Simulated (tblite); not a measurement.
## C4H8N2Si: geometry relaxation

System: C4H8N2Si, SMILES Nc1ccn([SiH3])c1.
Method: GFN2-xTB geometry optimisation, gas phase (tblite 0.8.0).

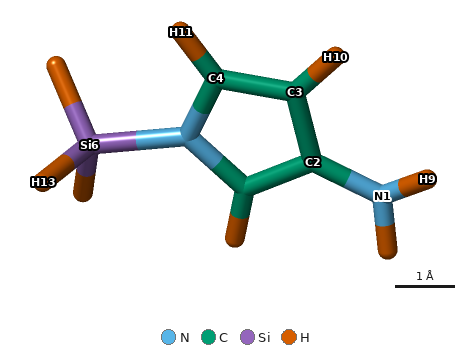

**Figure 1.** The input geometry (stick view, seen at a tilt; atoms are numbered from 1 in the order of the input).

### Input
```
{"job": {"xc": "GFN2-xTB", "basis": "xTB", "kind": "relax"}, "charge": 0, "multiplicity": 1}
N     -2.571800    -0.832700    -0.206200
C     -1.399600    -0.245100    -0.001500
C     -1.160600     0.973200     0.667600
C      0.194700     1.198100     0.653000
N      0.773100     0.121900     0.033700
Si     2.499900    -0.076900    -0.235300
C     -0.183500    -0.762800    -0.384400
H     -2.668900    -1.613200    -0.833500
H     -3.442700    -0.326700    -0.056300
H     -1.913600     1.635800     1.101000
H      0.773900     2.009200     1.063100
H      3.263700     0.434800     0.939600
H      2.927300     0.680600    -1.431200
H      2.845900    -1.513900    -0.432600
H      0.057900    -1.674400    -0.899000
```

The first line tells a small driver script what to run in tblite; the rest is the geometry in Å.

Launch command:
```bash
OMP_NUM_THREADS=1 python <driver script> task.json out
```

### Output
```
step      E/eV     max force
  0    -550.33842    3.330
  1    -550.43942    2.069
  2    -550.49479    0.491
  3    -550.51784    0.529
  4    -550.52939    0.373
  5    -550.53834    0.288
  6    -550.54894    0.255
  7    -550.55770    0.323
  8    -550.56393    0.207
  9    -550.56715    0.125
 10    -550.56939    0.139
 11    -550.57111    0.109
 12    -550.57231    0.093
 13    -550.57336    0.093
 14    -550.57426    0.078
 15    -550.57484    0.054
 16    -550.57512    0.040
 17    -550.57532    0.044
 18    -550.57557    0.052
 19    -550.57585    0.055
 20    -550.57610    0.036
 21    -550.57627    0.028
 22    -550.57639    0.026
 23    -550.57648    0.027
 24    -550.57657    0.022
 25    -550.57665    0.026
 26    -550.57674    0.038
 27    -550.57684    0.033
 28    -550.57692    0.024
 29    -550.57696    0.013
 30    -550.57699    0.016
 31    -550.57703    0.022
 32    -550.57708    0.020
 33    -550.57714    0.021
 34    -550.57719    0.016
 35    -550.57724    0.023
 36    -550.57731    0.024
 37    -550.57737    0.018
 38    -550.57742    0.016
 39    -550.57746    0.019
 40    -550.57751    0.024
 41    -550.57759    0.026
 42    -550.57767    0.021
 43    -550.57772    0.017
 44    -550.57775    0.017
 45    -550.57778    0.019
 46    -550.57781    0.017
 47    -550.57783    0.011
 48    -550.57785    0.009
 49    -550.57786    0.008
 50    -550.57787    0.010
 51    -550.57788    0.011
 52    -550.57791    0.014
 53    -550.57793    0.017
 54    -550.57795    0.016
 55    -550.57798    0.012
 56    -550.57800    0.010
 57    -550.57801    0.013
 58    -550.57803    0.016
 59    -550.57805    0.016
 60    -550.57808    0.015
 61    -550.57811    0.014
 62    -550.57813    0.009
 63    -550.57814    0.010
 64    -550.57815    0.012
 65    -550.57818    0.018
 66    -550.57822    0.023
 67    -550.57826    0.017
 68    -550.57829    0.011
 69    -550.57830    0.009
 70    -550.57832    0.010
 71    -550.57834    0.016
 72    -550.57837    0.016
 73    -550.57840    0.021
 74    -550.57844    0.022
 75    -550.57849    0.020
 76    -550.57855    0.019
 77    -550.57861    0.027
 78    -550.57867    0.031
 79    -550.57875    0.030
 80    -550.57889    0.029
 81    -550.57909    0.033
 82    -550.57928    0.040
 83    -550.57944    0.042
 84    -550.57944    0.061
 85    -550.57982    0.047
 86    -550.58013    0.037
 87    -550.58067    0.048
 88    -550.58098    0.026
 89    -550.58119    0.057
 90    -550.58138    0.023
 91    -550.58147    0.020
 92    -550.58156    0.023
 93    -550.58169    0.027
 94    -550.58186    0.031
 95    -550.58208    0.035
 96    -550.58233    0.036
 97    -550.58247    0.047
 98    -550.58253    0.056
 99    -550.58276    0.027
100    -550.58285    0.030
101    -550.58296    0.025
102    -550.58306    0.026
103    -550.58321    0.028
104    -550.58332    0.025
105    -550.58325    0.048
106    -550.58342    0.021
107    -550.58346    0.018
108    -550.58358    0.022
109    -550.58362    0.020
110    -550.58378    0.023
111    -550.58388    0.022
112    -550.58396    0.023
113    -550.58401    0.036
114    -550.58413    0.024
115    -550.58424    0.022
116    -550.58438    0.024
117    -550.58444    0.023
118    -550.58451    0.026
119    -550.58456    0.008
120    -550.58458    0.010
121    -550.58459    0.008
122    -550.58461    0.006
123    -550.58462    0.006
124    -550.58462    0.008
125    -550.58463    0.008
126    -550.58463    0.004
127    -550.58464    0.004
128    -550.58464    0.004
129    -550.58464    0.004
130    -550.58464    0.004
131    -550.58464    0.003
132    -550.58465    0.003
```

### Trajectory as extended XYZ (Å, eV, eV/Å), 12 frames, from step=0 to step=132
```
15
Properties=species:S:1:pos:R:3:forces:R:3 step=0 energy=-550.33842
N    -2.5718   -0.8327   -0.2062   -3.1850  -0.9720  -0.0520
C    -1.3996   -0.2451   -0.0015    1.7820   0.2860  -0.1370
C    -1.1606    0.9732    0.6676   -0.0100   0.9240   0.3310
C     0.1947    1.1981    0.6530   -0.6020  -0.6730  -0.0760
N     0.7731    0.1219    0.0337    1.9230   0.2590  -0.0040
Si    2.4999   -0.0769   -0.2353    0.3610  -0.0640   0.1410
C    -0.1835   -0.7628   -0.3844   -0.5010   0.4730   0.2900
H    -2.6689   -1.6132   -0.8335    0.2580   0.0920  -0.0140
H    -3.4427   -0.3267   -0.0563    0.5450  -0.0780  -0.0490
H    -1.9136    1.6358    1.1010    0.3620  -0.4120  -0.2790
H     0.7739    2.0092    1.0631   -0.0860  -0.2580  -0.1400
H     3.2637    0.4348    0.9396   -0.3890  -0.1250  -0.3120
H     2.9273    0.6806   -1.4312   -0.1490  -0.0850   0.1320
H     2.8459   -1.5139   -0.4326   -0.3140   0.4500   0.0840
H     0.0579   -1.6744   -0.8990    0.0050   0.1840   0.0840
15
Properties=species:S:1:pos:R:3:forces:R:3 step=12 energy=-550.57231
N    -2.6246   -0.9100   -0.1012   -0.0410   0.0270  -0.0590
C    -1.3910   -0.2657    0.0031    0.0230  -0.0330   0.0190
C    -1.1488    0.9756    0.6572   -0.0070  -0.0630  -0.0020
C     0.1992    1.1671    0.6541   -0.0050  -0.0200  -0.0040
N     0.8193    0.1181    0.0322   -0.0060   0.0020  -0.0280
Si    2.5326   -0.0633   -0.2394   -0.0290   0.0130  -0.0260
C    -0.1707   -0.7517   -0.3789   -0.0300   0.0020   0.0530
H    -2.6730   -1.5741   -0.8615    0.0380   0.0080   0.0240
H    -3.4179   -0.2835   -0.1077    0.0680   0.0410   0.0040
H    -1.8914    1.6281    1.0789    0.0390  -0.0600  -0.0250
H     0.7733    1.9785    1.0582    0.0060  -0.0150  -0.0210
H     3.2178    0.4496    0.9433   -0.0140   0.0390   0.0230
H     2.9154    0.6879   -1.4391    0.0030   0.0150  -0.0050
H     2.7769   -1.4898   -0.4237   -0.0250  -0.0300  -0.0050
H     0.0784   -1.6588   -0.8975   -0.0210   0.0740   0.0520
15
Properties=species:S:1:pos:R:3:forces:R:3 step=24 energy=-550.57657
N    -2.6274   -0.9016   -0.1050   -0.0070  -0.0080   0.0010
C    -1.3860   -0.2781    0.0146   -0.0210   0.0020   0.0050
C    -1.1449    0.9620    0.6665    0.0050   0.0060   0.0070
C     0.2012    1.1606    0.6549    0.0020   0.0060  -0.0020
N     0.8207    0.1126    0.0327   -0.0110   0.0030  -0.0080
Si    2.5313   -0.0594   -0.2457   -0.0030  -0.0010   0.0100
C    -0.1675   -0.7624   -0.3669   -0.0070  -0.0060   0.0020
H    -2.6716   -1.5683   -0.8617    0.0020  -0.0180  -0.0130
H    -3.3997   -0.2517   -0.1304   -0.0060   0.0200  -0.0080
H    -1.8911    1.6068    1.0886    0.0060   0.0050   0.0070
H     0.7766    1.9778    1.0435    0.0010  -0.0040   0.0090
H     3.1984    0.4715    0.9408    0.0140   0.0050   0.0010
H     2.9167    0.6950   -1.4424    0.0000   0.0020  -0.0130
H     2.7586   -1.4901   -0.4263    0.0180  -0.0010  -0.0030
H     0.0802   -1.6668   -0.8851    0.0080  -0.0130   0.0040
15
Properties=species:S:1:pos:R:3:forces:R:3 step=36 energy=-550.57731
N    -2.6342   -0.8947   -0.1098   -0.0200  -0.0050  -0.0080
C    -1.3890   -0.2798    0.0195    0.0090  -0.0020  -0.0130
C    -1.1445    0.9593    0.6723   -0.0070  -0.0030  -0.0090
C     0.2016    1.1557    0.6584    0.0020  -0.0050   0.0060
N     0.8195    0.1064    0.0364    0.0030  -0.0120   0.0060
Si    2.5312   -0.0565   -0.2486    0.0030   0.0020  -0.0090
C    -0.1709   -0.7680   -0.3606   -0.0110  -0.0020   0.0020
H    -2.6724   -1.5698   -0.8602    0.0060  -0.0010   0.0060
H    -3.3993   -0.2364   -0.1588    0.0140  -0.0040   0.0030
H    -1.8879    1.6050    1.0973   -0.0030   0.0100   0.0010
H     0.7765    1.9716    1.0491    0.0200   0.0090   0.0090
H     3.2045    0.4824    0.9315   -0.0030   0.0060  -0.0060
H     2.9069    0.6958   -1.4519   -0.0140  -0.0100   0.0130
H     2.7790   -1.4850   -0.4251   -0.0060   0.0070  -0.0010
H     0.0749   -1.6777   -0.8714    0.0080   0.0100   0.0000
15
Properties=species:S:1:pos:R:3:forces:R:3 step=48 energy=-550.57785
N    -2.6373   -0.8873   -0.1169    0.0000   0.0000  -0.0030
C    -1.3898   -0.2778    0.0182    0.0010  -0.0030   0.0040
C    -1.1425    0.9594    0.6742   -0.0040   0.0030  -0.0070
C     0.2050    1.1474    0.6711   -0.0030  -0.0010   0.0050
N     0.8205    0.0945    0.0529    0.0000   0.0010   0.0020
Si    2.5294   -0.0554   -0.2511    0.0000   0.0010  -0.0030
C    -0.1719   -0.7733   -0.3526   -0.0010   0.0030  -0.0040
H    -2.6691   -1.5750   -0.8561    0.0020   0.0020  -0.0020
H    -3.3981   -0.2263   -0.1855    0.0060   0.0000   0.0020
H    -1.8847    1.6114    1.0921   -0.0010  -0.0010   0.0030
H     0.7850    1.9580    1.0668   -0.0030   0.0010   0.0040
H     3.2075    0.5029    0.9169    0.0020   0.0000  -0.0050
H     2.8777    0.6929   -1.4640    0.0030  -0.0040  -0.0040
H     2.7895   -1.4818   -0.4228   -0.0030   0.0000   0.0040
H     0.0742   -1.6817   -0.8652    0.0000   0.0000   0.0030
15
Properties=species:S:1:pos:R:3:forces:R:3 step=60 energy=-550.57808
N    -2.6365   -0.8851   -0.1238    0.0090  -0.0010   0.0020
C    -1.3891   -0.2772    0.0175   -0.0030  -0.0010   0.0110
C    -1.1443    0.9588    0.6767    0.0100   0.0060   0.0020
C     0.2036    1.1451    0.6815    0.0060   0.0020   0.0020
N     0.8216    0.0932    0.0636   -0.0040   0.0030   0.0010
Si    2.5281   -0.0544   -0.2560   -0.0110  -0.0020   0.0090
C    -0.1700   -0.7730   -0.3479    0.0070   0.0020  -0.0050
H    -2.6658   -1.5716   -0.8638    0.0010  -0.0070  -0.0110
H    -3.3946   -0.2220   -0.1962   -0.0130   0.0080   0.0020
H    -1.8881    1.6102    1.0929    0.0030  -0.0050   0.0010
H     0.7825    1.9528    1.0852   -0.0060   0.0000  -0.0060
H     3.2156    0.5178    0.8992    0.0020   0.0040   0.0010
H     2.8682    0.6787   -1.4802   -0.0030  -0.0010  -0.0060
H     2.7862   -1.4828   -0.4135    0.0030  -0.0040   0.0030
H     0.0782   -1.6825   -0.8572   -0.0010  -0.0030  -0.0070
15
Properties=species:S:1:pos:R:3:forces:R:3 step=72 energy=-550.57837
N    -2.6342   -0.8844   -0.1345    0.0000   0.0000   0.0030
C    -1.3881   -0.2768    0.0199    0.0010  -0.0030  -0.0020
C    -1.1451    0.9561    0.6854    0.0020  -0.0040   0.0070
C     0.2028    1.1425    0.6948    0.0030   0.0080  -0.0090
N     0.8223    0.0939    0.0729   -0.0020  -0.0010   0.0080
Si    2.5263   -0.0563   -0.2576   -0.0080   0.0000   0.0010
C    -0.1679   -0.7708   -0.3441    0.0030   0.0070  -0.0120
H    -2.6584   -1.5605   -0.8844    0.0010  -0.0060  -0.0020
H    -3.3923   -0.2208   -0.2037   -0.0130   0.0080   0.0050
H    -1.8898    1.6049    1.1043    0.0020  -0.0030  -0.0020
H     0.7785    1.9519    1.0993    0.0040  -0.0080   0.0020
H     3.2253    0.5443    0.8757   -0.0040   0.0060   0.0030
H     2.8467    0.6475   -1.5040    0.0070   0.0020  -0.0060
H     2.7882   -1.4872   -0.3860    0.0040  -0.0020   0.0060
H     0.0812   -1.6764   -0.8601    0.0000  -0.0040  -0.0020
15
Properties=species:S:1:pos:R:3:forces:R:3 step=84 energy=-550.57944
N    -2.6317   -0.8761   -0.1612   -0.0400  -0.0010  -0.0050
C    -1.3878   -0.2703    0.0099    0.0160  -0.0300   0.0070
C    -1.1413    0.9379    0.7184   -0.0150  -0.0200  -0.0320
C     0.2067    1.1220    0.7282   -0.0330   0.0350  -0.0370
N     0.8212    0.0976    0.0643    0.0190  -0.0150   0.0430
Si    2.5235   -0.0584   -0.2627    0.0060   0.0100   0.0000
C    -0.1690   -0.7535   -0.3765   -0.0250   0.0110   0.0140
H    -2.6553   -1.5162   -0.9424   -0.0290   0.0040   0.0120
H    -3.4002   -0.2195   -0.1850    0.0470  -0.0190  -0.0090
H    -1.8855    1.5727    1.1588    0.0090  -0.0030   0.0080
H     0.7850    1.9190    1.1501    0.0210   0.0170   0.0300
H     3.2041    0.6769    0.7969    0.0190   0.0280   0.0200
H     2.8189    0.5099   -1.5809    0.0150   0.0050  -0.0250
H     2.8250   -1.4852   -0.2299    0.0140  -0.0490  -0.0060
H     0.0821   -1.6489   -0.9099   -0.0230   0.0260  -0.0200
15
Properties=species:S:1:pos:R:3:forces:R:3 step=96 energy=-550.58233
N    -2.6332   -0.8641   -0.1925   -0.0190   0.0030  -0.0080
C    -1.3864   -0.2700   -0.0002    0.0020  -0.0130  -0.0170
C    -1.1387    0.9075    0.7570   -0.0210  -0.0150  -0.0080
C     0.2085    1.0945    0.7704   -0.0170   0.0030   0.0220
N     0.8241    0.0964    0.0672   -0.0130   0.0240  -0.0230
Si    2.5257   -0.0638   -0.2657    0.0130   0.0200   0.0020
C    -0.1681   -0.7325   -0.4101   -0.0070  -0.0120  -0.0050
H    -2.6740   -1.4617   -1.0060    0.0120  -0.0030   0.0100
H    -3.3946   -0.2005   -0.1772   -0.0010   0.0030   0.0020
H    -1.8827    1.5208    1.2265    0.0010   0.0130   0.0110
H     0.7836    1.8697    1.2353    0.0320   0.0130   0.0080
H     3.1802    0.8624    0.6535    0.0130  -0.0090  -0.0040
H     2.7842    0.3009   -1.6638   -0.0050  -0.0170   0.0180
H     2.8896   -1.4583   -0.0173    0.0050   0.0040  -0.0060
H     0.0774   -1.5933   -0.9990    0.0060  -0.0150  -0.0040
15
Properties=species:S:1:pos:R:3:forces:R:3 step=108 energy=-550.58358
N    -2.6339   -0.8565   -0.2140   -0.0100   0.0040  -0.0080
C    -1.3861   -0.2672   -0.0137   -0.0010  -0.0030  -0.0050
C    -1.1396    0.8806    0.7889   -0.0030  -0.0060   0.0010
C     0.2063    1.0759    0.7996    0.0020   0.0050   0.0040
N     0.8218    0.1153    0.0459    0.0020  -0.0030   0.0030
Si    2.5272   -0.0646   -0.2598    0.0080  -0.0130  -0.0100
C    -0.1683   -0.7037   -0.4537   -0.0050  -0.0050   0.0060
H    -2.6871   -1.4226   -1.0488    0.0200  -0.0010   0.0040
H    -3.3952   -0.1945   -0.1604    0.0000  -0.0070  -0.0020
H    -1.8833    1.4705    1.2884    0.0050   0.0020   0.0050
H     0.7842    1.8335    1.2902    0.0110   0.0170   0.0080
H     3.1768    0.9757    0.5322   -0.0110  -0.0070  -0.0120
H     2.7578    0.1150   -1.6967    0.0060   0.0030   0.0130
H     2.9332   -1.4092    0.1555   -0.0100   0.0150   0.0010
H     0.0817   -1.5402   -1.0755   -0.0110   0.0000  -0.0060
15
Properties=species:S:1:pos:R:3:forces:R:3 step=120 energy=-550.58458
N    -2.6334   -0.8487   -0.2364    0.0050   0.0010   0.0020
C    -1.3884   -0.2592   -0.0197    0.0030   0.0030  -0.0020
C    -1.1357    0.8543    0.8284    0.0030  -0.0040  -0.0010
C     0.2101    1.0544    0.8300    0.0000   0.0030   0.0000
N     0.8191    0.1302    0.0266   -0.0040   0.0050   0.0010
Si    2.5262   -0.0689   -0.2579   -0.0040   0.0020   0.0010
C    -0.1747   -0.6715   -0.4929    0.0000   0.0010  -0.0020
H    -2.6761   -1.3937   -1.0858   -0.0030   0.0030   0.0020
H    -3.4007   -0.1953   -0.1687    0.0030   0.0010  -0.0010
H    -1.8737    1.4222    1.3613    0.0060  -0.0070  -0.0040
H     0.7925    1.7943    1.3430   -0.0040   0.0010   0.0030
H     3.1617    1.0777    0.3843   -0.0040  -0.0030  -0.0030
H     2.7386   -0.0737   -1.7071    0.0010  -0.0030   0.0050
H     2.9631   -1.3373    0.3306    0.0000   0.0020  -0.0040
H     0.0671   -1.4769   -1.1576    0.0000  -0.0050   0.0020
15
Properties=species:S:1:pos:R:3:forces:R:3 step=132 energy=-550.58465
N    -2.6329   -0.8466   -0.2403    0.0000  -0.0020   0.0000
C    -1.3878   -0.2580   -0.0223    0.0010  -0.0010  -0.0010
C    -1.1348    0.8479    0.8353    0.0000   0.0000   0.0000
C     0.2105    1.0507    0.8355    0.0000  -0.0020   0.0010
N     0.8187    0.1352    0.0216    0.0000   0.0000   0.0000
Si    2.5259   -0.0691   -0.2569   -0.0020   0.0000  -0.0010
C    -0.1749   -0.6641   -0.5023    0.0010  -0.0010   0.0010
H    -2.6771   -1.3869   -1.0926   -0.0010   0.0020  -0.0020
H    -3.3999   -0.1934   -0.1684   -0.0010   0.0010   0.0010
H    -1.8727    1.4087    1.3752    0.0000   0.0010   0.0000
H     0.7921    1.7867    1.3548    0.0000   0.0000  -0.0010
H     3.1585    1.0964    0.3526    0.0010   0.0000  -0.0010
H     2.7345   -0.1155   -1.7055    0.0010   0.0010   0.0010
H     2.9683   -1.3197    0.3647    0.0020   0.0010   0.0000
H     0.0671   -1.4642   -1.1733   -0.0020   0.0010   0.0020
```

### Results in brief

- outcome: converged
- total energy: −550.5846 eV
- hardware: 1 CPU thread, shared host
- wall time: 0.81 s
- peak memory: 0.18 GiB

Hardware used: one thread of Arm Neoverse V1. The machine was shared with other jobs.
